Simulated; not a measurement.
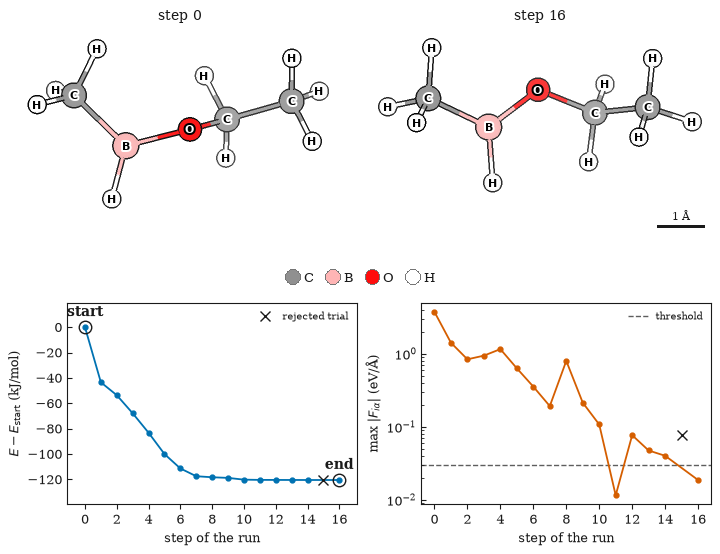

First and last geometry of a relaxation of C3H9BO (coarse preliminary run), with the history of the run. Style: ball-and-stick. Shown face on.

The start comes from a force field.

These are results of an electronic-structure code, RKS PBE-D4/def2-SVP, not measurements.

Input
```yaml
crystal:
  periodic: [false, false, false]
  atoms:
    - {symbol: C, position_ang: [-1.606300, -1.323900, 1.170400]}
    - {symbol: B, position_ang: [-0.178500, -0.719700, 1.278700]}
    - {symbol: O, position_ang: [0.163900, 0.551100, 0.611000]}
    - {symbol: C, position_ang: [0.778100, 0.274900, -0.662700]}
    - {symbol: C, position_ang: [1.091200, 1.561200, -1.358800]}
    - {symbol: H, position_ang: [-2.105000, -1.338500, 2.168400]}
    - {symbol: H, position_ang: [-1.602600, -2.282100, 0.693900]}
    - {symbol: H, position_ang: [-2.228900, -0.580400, 0.526200]}
    - {symbol: H, position_ang: [0.627000, -1.283500, 1.969300]}
    - {symbol: H, position_ang: [1.620300, -0.372200, -0.575300]}
    - {symbol: H, position_ang: [-0.073800, -0.238900, -1.272800]}
    - {symbol: H, position_ang: [1.510300, 1.366200, -2.338100]}
    - {symbol: H, position_ang: [0.149700, 2.252000, -1.451800]}
    - {symbol: H, position_ang: [1.841800, 2.104600, -0.729600]}
basis:
  gaussian: {orbitals: def2-SVP}
hamiltonian: {xc: pbe, dispersion: d4}
relax: {f_tol: 0.03, max_steps: 200}
```

### Read the history and describe the run.

It converged. O3 moves most after the best rigid fit: 1.35 Å. By element the largest moves are O 1.35 Å, H 1.20 Å, B 0.54 Å, C 0.45 Å. Among the contacts that change: B2–O3 1.476 → 1.358 Å, C1–H8 1.164 → 1.108 Å, C4–H11 1.167 → 1.112 Å, C1–H7 1.070 → 1.113 Å. Among the angles between lasting bonds that change: B2–O3–C4 109.5° → 122.7°, H6–C1–H7 112.8° → 105.1°, B2–C1–H8 106.4° → 113.7°. Among other motions, groups turn about B2–O3 by about 85°, O3–C4 by about 65°. Over 15 accepted moves (16 points after the start) the energy falls by 120.5 kJ/mol. Largest force component: 3.7 eV/Å at the start, 0.019 eV/Å at the end. The line search rejected the trial step at point 15 of the run, counted from 0. The forces were under the threshold at step 11 (counted from 0), but the run went on from there.

Timing: the run behind this (14 atoms in its input) took 33 s (wall time) on 4 threads (processor not recorded). The program was a development build.
